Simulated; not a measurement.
# Which band structure is which?

PbBrCl and PbIBr in single layers of one structure, both calculated with the PBE functional. They differ in one element alone, Cl and I, which stand in one column of the periodic table. Each panel has its zero at its own valence-band top.

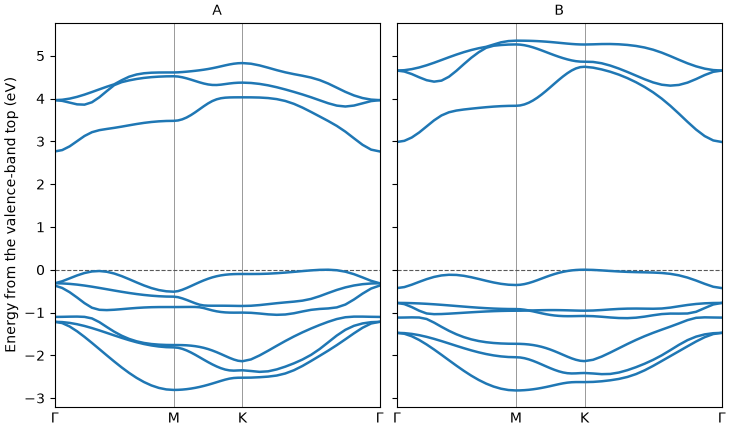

**Which panel shows which compound? The gap falls down the column in these runs.**

A is PbIBr and B is PbBrCl.

```
compound  a (Å)  gap on the path (eV)      kind                                     valence top  conduction bottom
  PbBrCl   4.36                  2.98  indirect                                               K                  Γ
   PbIBr   4.47                  2.76  indirect  between Γ and K (about 37 % of the way from Γ)                  Γ
```

Both gaps are indirect on this path. Spin–orbit coupling is left out, which matters most for the heaviest of them.

Wall times of the underlying runs (SCF, bands and DOS, PBE-D3(BJ), 3 atoms, cutoff 420 eV), on shared hosts:

| formula | k-mesh | hardware | wall time |
| --- | --- | --- | --- |
| PbBrCl | 18×18×1 | 2 threads of Arm Neoverse V1 | 30 s |
| PbIBr | 12×12×1 | 2 threads of Intel Xeon Platinum 8375C at 2.90GHz (Ice Lake) | 15 s |
